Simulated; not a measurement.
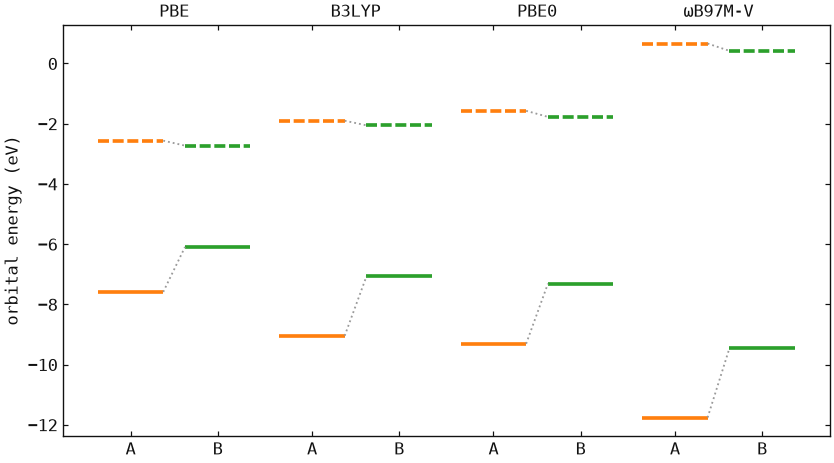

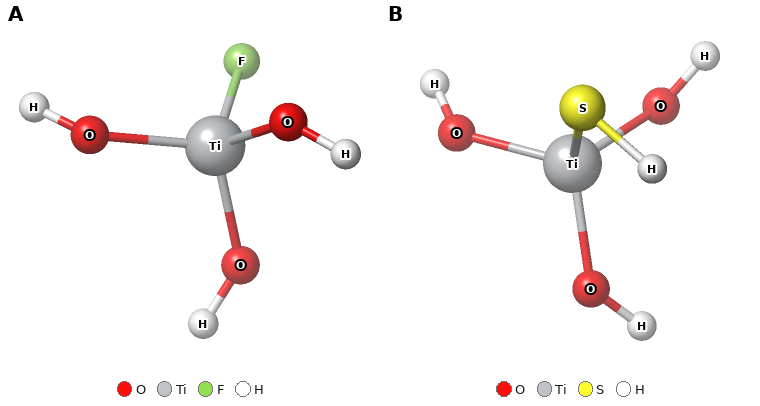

One change: A, TiH₃O₃F (SMILES [OH][Ti]([OH])([OH])[F]), becomes B, TiH₄SO₃ (SMILES [OH][Ti]([OH])([OH])[SH]). F on Ti is replaced by SH. HOMO (solid) and LUMO (dashed) computed in def2-TZVPP at PBE0-D4/def2-TZVP geometries, both minima by their frequencies, gas phase. Empty levels above zero depend strongly on the basis.

What does the change do to HOMO and LUMO?

PBE: the HOMO rises by 1.49 eV, the LUMO falls by 0.16 eV, and the separation goes from 5.02 to 3.37 eV. B3LYP: the HOMO rises by 1.97 eV, the LUMO falls by 0.15 eV, and the separation goes from 7.14 to 5.02 eV. PBE0: the HOMO rises by 2.00 eV, the LUMO falls by 0.20 eV, and the separation goes from 7.74 to 5.54 eV. ωB97M-V: the HOMO rises by 2.30 eV, the LUMO falls by 0.24 eV, and the separation goes from 12.42 to 9.88 eV.

Do the functionals agree on the effect?

They agree on the direction for both levels; the HOMO shift lies between 1.49 and 2.30 eV and the LUMO shift between −0.24 and −0.15 eV, while the separations themselves differ by up to 7.4 eV between functionals.
